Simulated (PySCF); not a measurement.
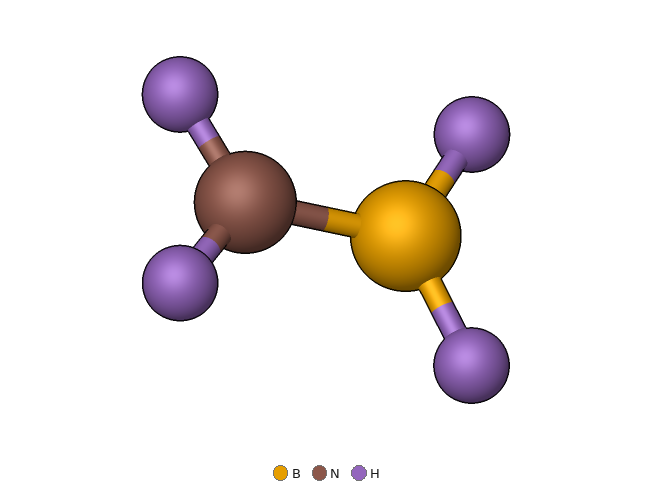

The computed structure is the end point of a GFN2-xTB optimisation. No frequency run is at hand to confirm it as a minimum. Level of theory: B3LYP/pcJ-1, gas phase (PySCF 2.14.0).

Question: Estimate the HOMO–LUMO gap.

Answer: 8.59 eV.

Question: Estimate the dipole moment.

Answer: 2.09 D.

Question: What is the HOMO energy (Kohn–Sham orbital)?

Answer: −8.40 eV.

The geometry is semi-empirical. Around B such bond lengths and angles can be off by a tenth of an ångström or more and by several degrees, and values that hang on the shape move with them.

Timing: the B3LYP/pcJ-1 indirect spin-spin coupling run behind this (6 atoms in its input) needed 2.4 s (wall time) on one thread (processor not recorded).
